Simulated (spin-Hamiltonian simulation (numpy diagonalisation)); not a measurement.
# EPR of Cr⁵⁺ as the crystal turns

Each point is a computed resonance of Cr⁵⁺ at 9.5 GHz for one direction of the field in the zy plane. Spin S = 1/2; g = 1.9596, 1.9709 and 1.9904 along x, y and z. Nuclei are left out.

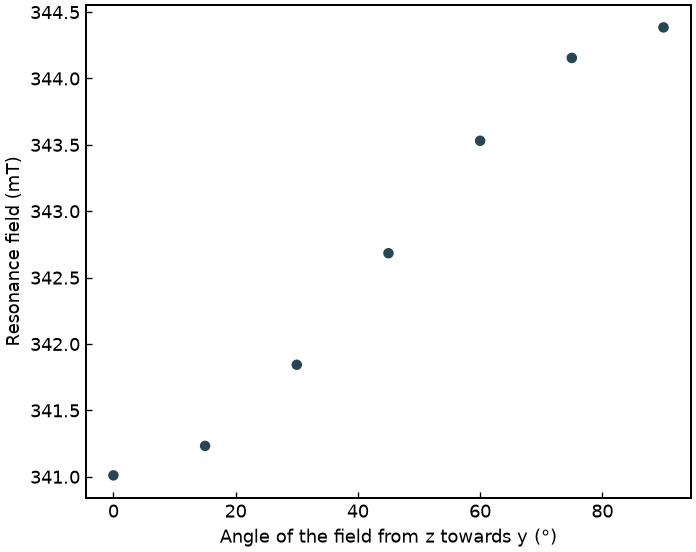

A spin 1/2 has one line at each angle. It sits at 341.0 mT with the field along z and at 344.4 mT along y, which gives g = 1.990 and 1.971 by hν = g μ_B B. In between g follows g² = gz² cos²θ + gy² sin²θ.
